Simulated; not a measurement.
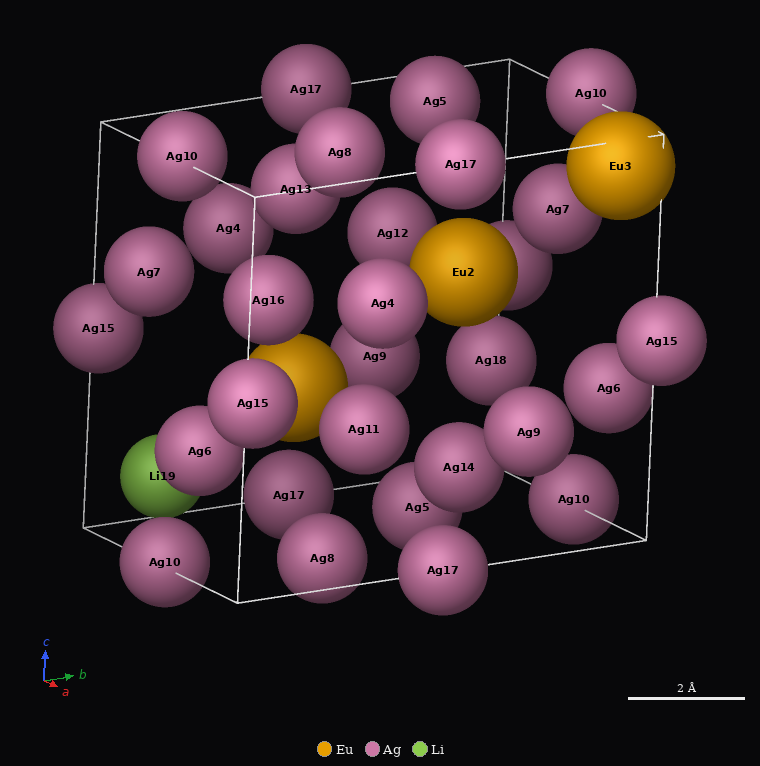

The structure as given in the input (spheres-only view of the cell of the calculation, seen slightly off an axis; atoms are numbered from 1 in the order of the input). An atom can appear more than once, as a periodic image.

## Run report: LiEu3Ag15 (charge +1), single-point calculation

LiEu3Ag15 (defect cell, 19 atoms in the cell, total charge +1), computed with DFT, PBE, plane waves, PAW.

The run did not end well. Figures and captions count atoms from 1; the log counts them from 0 in places.

### Input
```yaml
crystal:
  lattice:
    - [5.6638230452, -2.8e-09, 4.7137293325]
    - [-2.8319115201, 4.9050146411, 4.7137293325]
    - [-2.8319115251, -4.9050146383, 4.7137293325]
  atoms:
    - { symbol: Eu, position: [0.358697525, 0.3640377896, 0.3556375497], spin: 7.53 }
    - { symbol: Eu, position: [0.652360405, 0.6564121351, 0.6495090901], spin: 7.53 }
    - { symbol: Eu, position: [-0.0771832658, -0.0727229572, -0.0799651699], spin: 7.53 }
    - { symbol: Ag, position: [0.0065220524, 0.3230011674, 0.6896488612] }
    - { symbol: Ag, position: [0.3190346112, 0.6968746157, 0.0031787274] }
    - { symbol: Ag, position: [0.6917542584, 0.0108055554, 0.3165526753] }
    - { symbol: Ag, position: [0.3192652472, 1.0107989911, 0.689126149] }
    - { symbol: Ag, position: [0.6925897459, 0.3229929578, 0.0035559522] }
    - { symbol: Ag, position: [0.0061397415, 0.6965824197, 0.3163384542] }
    - { symbol: Ag, position: [0.4948887156, 0.0125244417, 0.0056022593] }
    - { symbol: Ag, position: [0.8481389671, 0.352529959, 0.3455639005] }
    - { symbol: Ag, position: [0.1716200782, 0.6635588479, 0.6565719588] }
    - { symbol: Ag, position: [0.3483563099, 0.3524855226, 0.8455858986] }
    - { symbol: Ag, position: [0.6594037372, 0.6635487373, 0.1687897149] }
    - { symbol: Ag, position: [0.0086159429, 0.0127776817, 0.4916384674] }
    - { symbol: Ag, position: [0.6593877787, 0.1761299574, 0.6565121754] }
    - { symbol: Ag, position: [0.0082408099, 0.4992019389, 1.0054575593] }
    - { symbol: Ag, position: [0.3484031931, 0.8517090181, 0.3455694136] }
    - { symbol: Li, position: [0.1337308113, 0.1376371925, 0.1305975771] }
basis:
  ecutwfc: 420
  xc_grid: 2
kpoints:
  mp_grid: { grid: [4, 4, 4], shift: [0.0, 0.0, 0.0] }
hamiltonian:
  xc: pbe
scf:
  occupations: { method: methfessel_paxton, width: 0.025 }
  lower_state_search: "off"
output:
  forces: true
  eigenvalues: true
magnetization:
  spin_polarized: true
total_charge: 1
```

Hardware: 8 threads of Intel Xeon (Granite Rapids), 32 GiB of memory available, shared host.

Launch command:
```bash
dft run input.yaml --threads 8 --pin off --max-ram 14336MiB --backend cpu --events-out ev --progress --plain --runs-dir out
```

### Output
```
Engine: dft, x86_64-unknown-linux-gnu
Pseudopotentials: kind: paw
Pseudopotential: Eu, paw, valence charge 17, recommended cutoff 420 eV (normal), Eu.paw
Pseudopotential: Ag, paw, valence charge 19, recommended cutoff 420 eV (normal), Ag.paw
Pseudopotential: Li, paw, valence charge 3, recommended cutoff 420 eV (normal), Li.paw
Functional definition: PBE
  parameter kappa = 0.804
  parameter beta = 0.06672455060314922
  exchange = pbe_x(kappa = kappa, mu = beta*pi^2/3)
  correlation = pbe_c(beta = beta)
Crystal: 19 atoms, lattice volume = 392.858 Å³
Basis set: ecut = 420 eV, 7731 PW (Γ), exchange–correlation on 100×100×100 points (8 copies of the dense FFT grid, shifted against one another)
Bands: 217, of which v1, the nominal top of the filled ones, is band 169 counted from 1 (168 counted from 0)
Symmetry: 1 space group operations
Space group: P1 (ITA 1), of the structure as read, at distance tolerance 7.3e-5 Å
Magnetic group: BNS 1.1 (UNI 1), of the structure as read, at distance tolerance 7.3e-5 Å
k-points: 36 of 64 (time reversal used)
Non-local potential: Eu, projectors of the file, l = 0: 3, l = 1: 2, l = 2: 2, l = 3: 3
Non-local potential: Ag, projectors of the file, l = 0: 3, l = 1: 2, l = 2: 2, l = 3: 1
Non-local potential: Li, projectors of the file, l = 0: 3, l = 1: 2, l = 2: 1
PAW form: soft (Blöchl's): semilocal exchange-correlation on the pseudo side does not see the compensation charge
PAW one-centre angular grid: Eu, 590 points (default); XC on 64 Gauss nodes
PAW one-centre angular grid: Ag, 590 points (default); XC on 64 Gauss nodes
PAW one-centre angular grid: Li, 110 points (default); XC on 64 Gauss nodes
Initial density: superposition of atomic densities (chi_scale 0.1, normalization cell, long waves kept (reshape's long-wave potential 0.03 eV rms))
Starting moments: Σ|m| = 22.59 μB on 3 of 19 sites
Initial wavefunctions: pseudopotential atomic-orbital guess
Functional: x = pbe(κ = 0.804, μ = 0.2195149727645171), c = pbe(β = 0.06672455060314922)
SCF iter   1: F=—  HF=-140379.075650 eV  |F-HF|=—  |Δ(HF+E_count)|=         —  Δρ=1.77e-1 (↑1.77e-1 ↓1.25e-1)  dr2=3.51e1  dr2_m=7.84e1  M=23.101 μB ∫|m|=23.515 μB  β_m=1.00  ethr=3.10e-3  ⟨swp⟩=4.0  Hψ=45852  notcnv=0  defer=1195
preconditioner: auto → Resta (q_TF=auto, 2.661 Å⁻¹)  ε∞=11.7  [insulator: Δε(μ)=0.023 eV  Ē_g=8.295 eV  σ=0.025 eV  W_gap=0.56  n_scr=122 (ndim 8)  ℏωp=27.1 eV  f_vac=0.000  D(μ)=8.14/eV (n_scr^D=50)  ε∞_Penn≈11.7]
spin=Collinear: Resta preconditioning applied to the charge; magnetization (m = ρ↑ − ρ↓) channel mixes plain (no charge-response kernel on spin).
SCF iter   2: F=—  HF=-140359.664726 eV  |F-HF|=—  |Δ(HF+E_count)|=    1.94e1  S|Δr|=    0.00e0  Δρ=3.61e-2 (↑3.61e-2 ↓2.12e-2)  dr2=5.76e0  dr2_m=2.17e0  M=22.255 μB ∫|m|=22.454 μB  β_m=1.00  ethr=3.10e-3  ⟨swp⟩=3.6  Hψ=32120  notcnv=0  defer=2216
SCF iter   3: F=—  HF=-140364.852496 eV  |F-HF|=—  |Δ(HF+E_count)|=    5.19e0  S|Δr|=    0.00e0  Δρ=7.58e-3 (↑7.58e-3 ↓6.60e-3)  dr2=7.43e-1  dr2_m=2.03e-2  M=21.711 μB ∫|m|=21.827 μB  β_m=0.30  ethr=1.70e-3  ⟨swp⟩=4.9  Hψ=35473  notcnv=0  defer=2266
SCF iter   4: F=—  HF=-140372.395973 eV  |F-HF|=—  |Δ(HF+E_count)|=    7.54e0  S|Δr|=    0.00e0  Δρ=8.07e-3 (↑8.07e-3 ↓5.08e-3)  dr2=5.11e-1  dr2_m=3.15e-2  M=21.794 μB ∫|m|=21.897 μB  β_m=0.30  ethr=2.20e-4  ⟨swp⟩=5.4  Hψ=29967  notcnv=0  defer=2278
SCF iter   5: F=—  HF=-140376.378774 eV  |F-HF|=—  |Δ(HF+E_count)|=    3.98e0  S|Δr|=    0.00e0  Δρ=5.01e-3 (↑5.01e-3 ↓4.45e-3)  dr2=9.68e-2  dr2_m=5.71e-2  M=21.689 μB ∫|m|=21.750 μB  β_m=0.30  ethr=1.51e-4  ⟨swp⟩=5.0  Hψ=29436  notcnv=0  defer=2267
SCF iter   6: F=—  HF=-140378.195644 eV  |F-HF|=—  |Δ(HF+E_count)|=    1.82e0  S|Δr|=    0.00e0  Δρ=3.71e-3 (↑3.38e-3 ↓3.71e-3)  dr2=3.63e-2  dr2_m=3.77e-2  M=21.672 μB ∫|m|=21.737 μB  β_m=1.00  ethr=2.86e-5  ⟨swp⟩=5.6  Hψ=27183  notcnv=0  defer=2295
SCF iter   7: F=—  HF=-140379.262065 eV  |F-HF|=—  |Δ(HF+E_count)|=    1.07e0  S|Δr|=    0.00e0  Δρ=2.50e-3 (↑2.50e-3 ↓1.20e-3)  dr2=3.24e-2  dr2_m=9.49e-3  M=21.625 μB ∫|m|=21.677 μB  β_m=0.30  ethr=1.08e-5  ⟨swp⟩=4.5  Hψ=26754  notcnv=0  defer=2286
SCF iter   8: F=—  HF=-140379.657079 eV  |F-HF|=—  |Δ(HF+E_count)|=   3.95e-1  S|Δr|=    0.00e0  Δρ=1.11e-2 (↑1.11e-2 ↓8.75e-4)  dr2=4.89e-1  dr2_m=1.22e-1  M=21.389 μB ∫|m|=21.439 μB  β_m=0.30  ethr=9.57e-6  ⟨swp⟩=5.2  Hψ=24049  notcnv=0  defer=2283
SCF iter   9: F=—  HF=-140379.793796 eV  |F-HF|=—  |Δ(HF+E_count)|=   1.37e-1  S|Δr|=    0.00e0  Δρ=2.27e-3 (↑2.27e-3 ↓9.58e-4)  dr2=4.04e-2  dr2_m=3.77e-3  M=21.592 μB ∫|m|=21.644 μB  β_m=0.30  ethr=9.57e-6  ⟨swp⟩=4.8  Hψ=27085  notcnv=0  defer=2294
SCF iter  10: F=—  HF=-140379.878412 eV  |F-HF|=—  |Δ(HF+E_count)|=   8.46e-2  S|Δr|=    0.00e0  Δρ=3.62e-3 (↑3.62e-3 ↓6.77e-4)  dr2=3.81e-2  dr2_m=1.47e-2  M=21.661 μB ∫|m|=21.725 μB  β_m=1.00  ethr=9.57e-6  ⟨swp⟩=4.7  Hψ=24269  notcnv=0  defer=2295
SCF iter  11: F=—  HF=-140379.916736 eV  |F-HF|=—  |Δ(HF+E_count)|=   3.83e-2  S|Δr|=    0.00e0  Δρ=1.48e-3 (↑1.48e-3 ↓3.33e-4)  dr2=1.08e-2  dr2_m=2.13e-3  M=21.630 μB ∫|m|=21.684 μB  β_m=0.30  ethr=9.57e-6  ⟨swp⟩=4.6  Hψ=22065  notcnv=0  defer=2307
SCF iter  12: F=—  HF=-140379.939370 eV  |F-HF|=—  |Δ(HF+E_count)|=   2.26e-2  S|Δr|=    0.00e0  Δρ=5.01e-4 (↑5.01e-4 ↓2.59e-4)  dr2=1.32e-3  dr2_m=3.02e-4  M=21.636 μB ∫|m|=21.692 μB  β_m=0.30  ethr=3.20e-6  ⟨swp⟩=5.1  Hψ=26657  notcnv=0  defer=2301
Mixer restart at iter 12: flushing history
spin-set hold released at iteration 12 (site moments contracting): the magnetisation degrees of freedom join the quasi-Newton model from the next iteration; the mixer history was flushed
SCF iter  13: F=—  HF=-140379.950297 eV  |F-HF|=—  |Δ(HF+E_count)|=   1.09e-2  S|Δr|=    0.00e0  Δρ=5.50e-4 (↑5.50e-4 ↓2.34e-4)  dr2=1.44e-3  dr2_m=3.60e-4  M=21.634 μB ∫|m|=21.689 μB  β_m=0.56  ethr=3.91e-7  ⟨swp⟩=3.7  Hψ=25454  notcnv=0  defer=2297
SCF iter  14: F=—  HF=-140379.967399 eV  |F-HF|=—  |Δ(HF+E_count)|=   1.71e-2  S|Δr|=    0.00e0  Δρ=5.43e-3 (↑5.43e-3 ↓1.68e-4)  dr2=1.39e-1  dr2_m=2.68e-2  M=21.633 μB ∫|m|=21.687 μB  β_m=0.33  ethr=3.91e-7  ⟨swp⟩=5.2  Hψ=27233  notcnv=0  defer=2334  recentre
SCF iter  15: F=—  HF=-140379.961019 eV  |F-HF|=—  |Δ(HF+E_count)|=   6.38e-3  S|Δr|=    0.00e0  Δρ=6.16e-4 (↑6.16e-4 ↓1.47e-4)  dr2=2.19e-3  dr2_m=2.73e-4  M=21.639 μB ∫|m|=21.696 μB  β_m=0.26  ethr=3.91e-7  ⟨swp⟩=4.8  Hψ=24756  notcnv=0  defer=2336
SCF iter  16: F=—  HF=-140379.961293 eV  |F-HF|=—  |Δ(HF+E_count)|=   2.74e-4  S|Δr|=    0.00e0  Δρ=1.84e-4 (↑1.84e-4 ↓1.27e-4)  dr2=1.04e-4  dr2_m=7.13e-5  M=21.634 μB ∫|m|=21.689 μB  β_m=0.42  ethr=3.91e-7  ⟨swp⟩=3.1  Hψ=23693  notcnv=0  defer=2292
SCF iter  17: F=—  HF=-140379.961379 eV  |F-HF|=—  |Δ(HF+E_count)|=   8.62e-5  S|Δr|=    0.00e0  Δρ=4.43e-4 (↑4.43e-4 ↓6.07e-5)  dr2=6.08e-4  dr2_m=2.22e-4  M=21.631 μB ∫|m|=21.685 μB  β_m=0.42  ethr=3.09e-8  ⟨swp⟩=2.9  Hψ=22877  notcnv=0  defer=2289
SCF iter  18: F=—  HF=-140379.961373 eV  |F-HF|=—  |Δ(HF+E_count)|=   6.69e-6  S|Δr|=    0.00e0  Δρ=2.08e-4 (↑2.08e-4 ↓5.03e-5)  dr2=1.26e-4  dr2_m=5.52e-5  M=21.633 μB ∫|m|=21.688 μB  β_m=0.59  ethr=3.09e-8  ⟨swp⟩=3.3  Hψ=22268  notcnv=0  defer=2289
SCF iter  19: F=—  HF=-140379.961359 eV  |F-HF|=—  |Δ(HF+E_count)|=   1.36e-5  S|Δr|=    0.00e0  Δρ=5.49e-5 (↑5.49e-5 ↓1.11e-5)  dr2=1.82e-5  dr2_m=2.18e-6  M=21.634 μB ∫|m|=21.689 μB  β_m=0.62  ethr=3.09e-8  ⟨swp⟩=2.0  Hψ=18031  notcnv=0  defer=2289
SCF iter  20: F=—  HF=-140379.960061 eV  |F-HF|=—  |Δ(HF+E_count)|=   1.30e-3  S|Δr|=    0.00e0  Δρ=8.93e-6 (↑8.93e-6 ↓2.37e-6)  dr2=3.98e-7  dr2_m=6.82e-8  M=21.635 μB ∫|m|=21.690 μB  β_m=0.81  ethr=5.40e-9  ⟨swp⟩=2.0  Hψ=20515  notcnv=0  defer=2289
iter 21 met the thresholds in force, and the SCF goes on: an eigenvalue changes by 1.10 meV, over its tolerance of 0.50 meV (output.eigenvalues, Limitations)
SCF iter  21: F=-140379.960061 eV  HF=-140379.960061 eV  |F-HF|=5.66e-8  |Δ(HF+E_count)|=   3.38e-8  S|Δr|=    0.00e0  Δρ=3.95e-6 (↑3.95e-6 ↓1.28e-6)  dr2=9.08e-8  dr2_m=1.18e-8  M=21.635 μB ∫|m|=21.690 μB  β_m=0.91  ethr=2.96e-11  ⟨swp⟩=10.5  Hψ=80356  notcnv=0
```

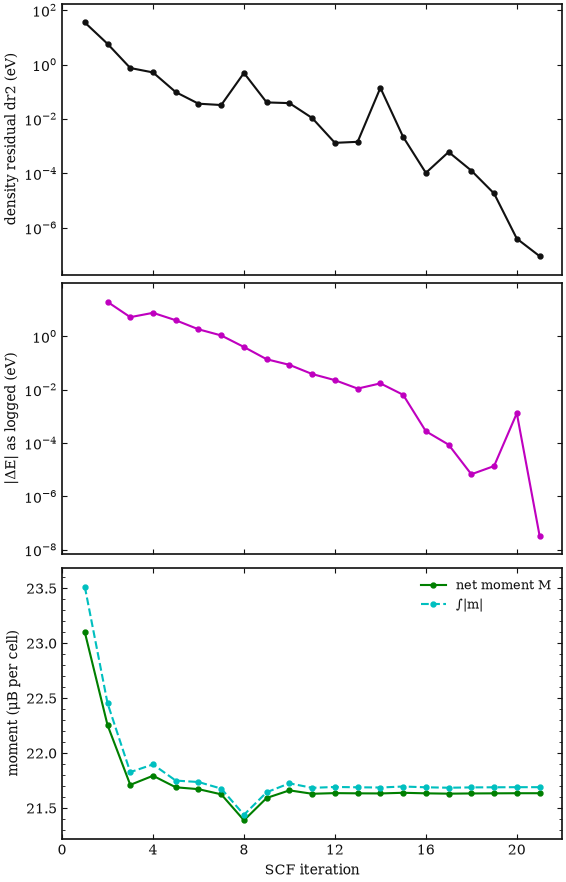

Convergence of the self-consistent field: density residual dr2, size of the energy change and magnetic moment against the SCF iteration. The run ended after 21 iterations. The net moment goes from 23.1 to 21.6 μB per cell.

```
Error: SIGTERM received: cancelled by the caller after 21 completed SCF iterations
```

### What the run reported

- outcome: stopped at the time limit
- wall time: 93 s (CPU time 11 min)
- peak memory: 5.7 GiB

### Diagnosis

Settings chosen away from the usual ones: kpoints.mp_grid.grid set to [4, 4, 4] (from [3, 3, 3]); total_charge set to 1; scf.occupations.method set to methfessel_paxton (from gaussian); scf.occupations.width set to 0.025 (from 0.05). The run was cut off by its time limit, so the output is incomplete.
